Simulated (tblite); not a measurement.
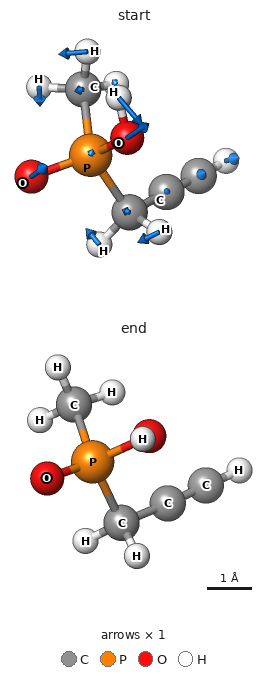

The structure of C4H7O2P before (top) and after (bottom) a relaxation, at one scale. The blue arrows give the displacements, at their true length.

The picture is a ball-and-stick view, seen from a free direction.

Level of theory: GFN2-xTB geometry optimisation, gas phase (tblite). 

**What changed between the two?**

The energy falls by 58.3 kJ/mol in 126 geometry steps. An H atom moves most after the best rigid fit: 0.86 Å. Largest moves by element: H 0.86 Å, O 0.84 Å, C 0.36 Å, P 0.17 Å. Some distances before and after: O–P 1.684 → 1.614 Å, C–P 1.790 → 1.846 Å, C–H 1.128 → 1.087 Å, C–H 1.081 → 1.049 Å. Among the angles between lasting bonds that change: C–P–C 114.3° → 106.1°, C–P–O 108.7° → 116.6°, C–P–O 109.0° → 114.4°. Among other motions, groups turn about O–P by about 90°, C–P by about 40°, C–P by about 40°.

Cost: the GFN2-xTB geometry optimisation behind this (14 atoms in its input) took 0.72 s (wall time) on one thread of Arm Neoverse V1, with a peak memory of 0.18 GiB. The host was shared with other jobs.
